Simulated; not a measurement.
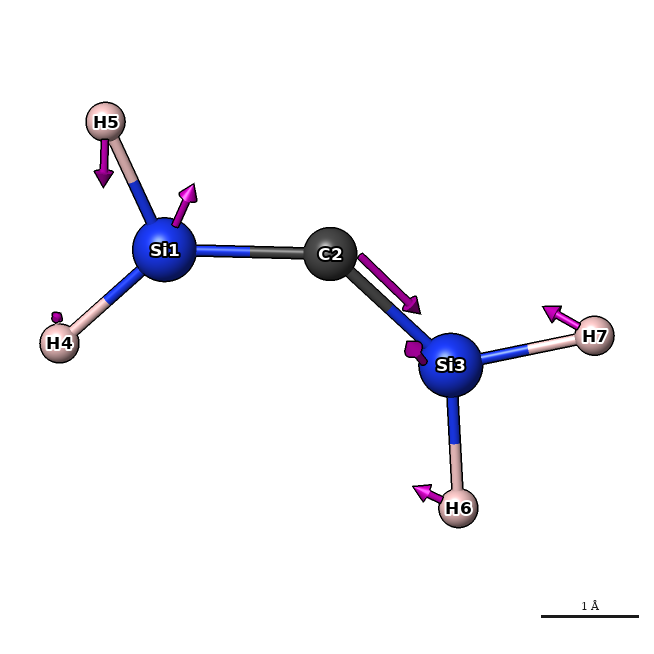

Arrows show the forces on the atoms, 0.8 Å of arrow for 1 eV/Å; forces under a tenth of the largest aren't drawn. Level of theory: PBE-D4/def2-TZVPP.

> On which atom is the force largest, and how large is it?

On C2: 1.18 eV/Å.

> Along which bond is the force strongest?

C2–Si3, now 1.752 Å: the forces pull its atoms together, so a first step downhill shortens it.

List the force components in the frame of the picture (x right, y up, z towards the viewer), in eV/Å.

```csv
atom,Fx,Fy,Fz
Si1,0.25,0.56,0.31
C2,0.79,−0.76,−0.43
Si3,−0.23,0.29,0.43
H4,0.09,0.10,−0.10
H5,−0.02,−0.64,−0.17
H6,−0.40,0.19,0.07
H7,−0.48,0.27,−0.10
```

The run behind this (7 atoms in its input) took 2 s of wall time on 2 threads of Arm Neoverse V2. The host was shared, so the time is rough. The program was a development build.
